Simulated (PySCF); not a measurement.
## Electronic structure of C4H8Cl3GeN (GeCl3(pyrrolidide)) in real space

Input file:

```
{"job": {"kind": "uv", "xc": "B3LYP", "basis": "def2-SVPD", "ip": false, "nstates": 15}, "charge": 0, "multiplicity": 1}
Ge     1.237126     1.816874     0.842607
Cl     1.471011     1.579870     2.966585
Cl     3.198575     1.881352    -0.001097
Cl     0.214674     3.669542     0.541504
N      0.308544     0.505628     0.073242
C     -1.147886     0.415851     0.162449
C     -1.469417    -0.830270    -0.656550
C     -0.251594    -1.717202    -0.417909
C      0.906934    -0.724188    -0.445722
H     -1.630738     1.322314    -0.236574
H     -1.488351     0.292685     1.208727
H     -1.547086    -0.569562    -1.724426
H     -2.417194    -1.297677    -0.353550
H     -0.317769    -2.186651     0.577091
H     -0.136132    -2.518714    -1.161547
H      1.761482    -1.063581     0.161875
H      1.279271    -0.576871    -1.476455
```

Run with:

```sh
OMP_NUM_THREADS=2 python probes_run.py task.json out
```

Geometry: PBE0-D3(BJ)/def2-SVP.

Computed with B3LYP/def2-SVPD, SCF density, gas phase in PySCF.

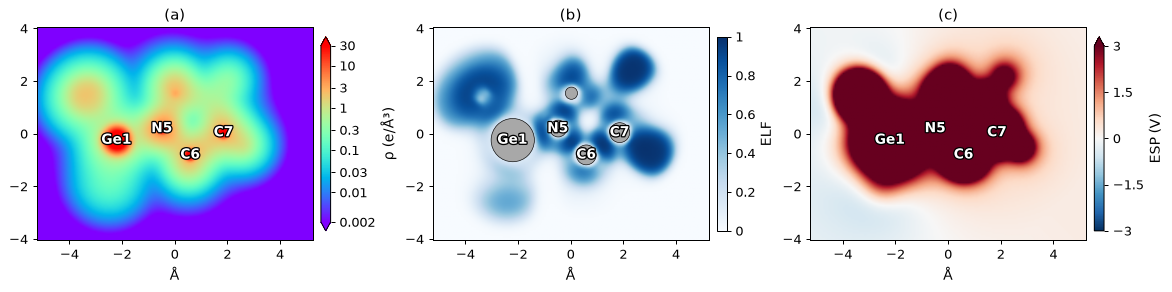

Figure 1. (a) electron density; (b) electron localisation function; (c) electrostatic potential on the plane of atoms Ge1, N5 and C6. Grey discs cover the atomic cores in the ELF map.

**Read the bonding off the picture.**

The section cuts through Ge, N and C sites. C–N (1.46 Å): the density is about 1.9 e/Å³ at the midpoint; the ELF peaks at about 0.95 between the atoms (a shared electron pair). C–C (1.53 Å): the density is about 1.7 e/Å³ at the midpoint; the ELF peaks at about 0.95 between the atoms, as expected for localised, covalent bonding. Ge–N (1.78 Å): the density is about 1.1 e/Å³ at the midpoint; the ELF peaks at about 0.85 in the valence shell of N, 0.6 Å from its nucleus, and is about 0.50 at the midpoint. The ELF also peaks beside Cl3, away from the bonds: lone-pair regions. In this plane, outside the dense part of the molecule, the potential is most negative (−0.5 V) near Cl4, which lies off the plane.

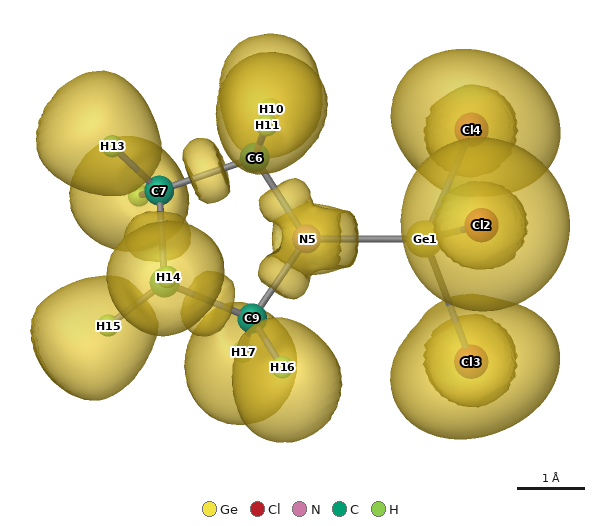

Figure 2. Isosurface of the ELF at 0.75 (yellow), seen at a tilt. Only the valence region is drawn (cores and ρ < 0.01 e/Å³ removed).

**What do the ELF domains correspond to?**

The surface consists of three regions between bonded C–C atoms (shared pairs), eight regions around hydrogen nuclei, one region on N in which the atom's valence shell and bonds are merged and three regions wrapped around Cl (the valence shell of each).

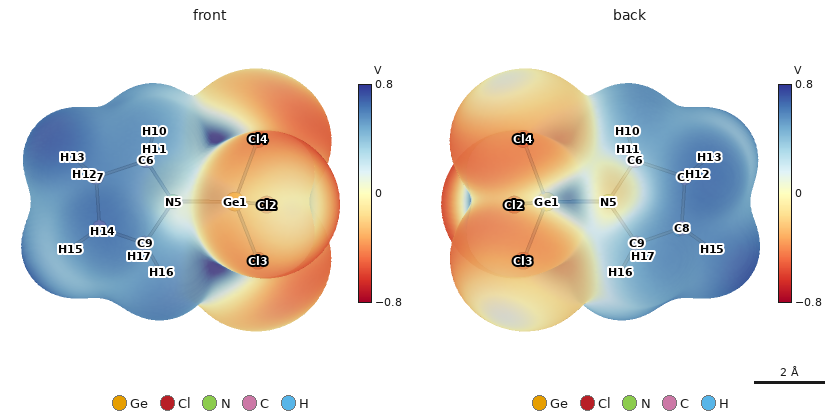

Figure 3. The molecular electrostatic potential painted on the density surface at 0.001 e/bohr³, seen from the front and from behind; the colour scale runs from red (negative) to blue (positive).

**Which sites attract a positive test charge, and which a negative one?**

A positive charge is drawn to the negative regions and a negative charge to the positive ones. The most negative region (about −0.5 V) lies over Cl2 and Cl4, the most positive (about +0.7 V) over Ge1, H13, H15 and H16.

The TDDFT B3LYP/def2-SVPD run behind this (17 atoms in its input) took 2.4 min (wall time) on 2 threads of Intel Xeon Platinum 8259CL, with a peak memory of 1.7 GiB. The host was shared with other jobs.
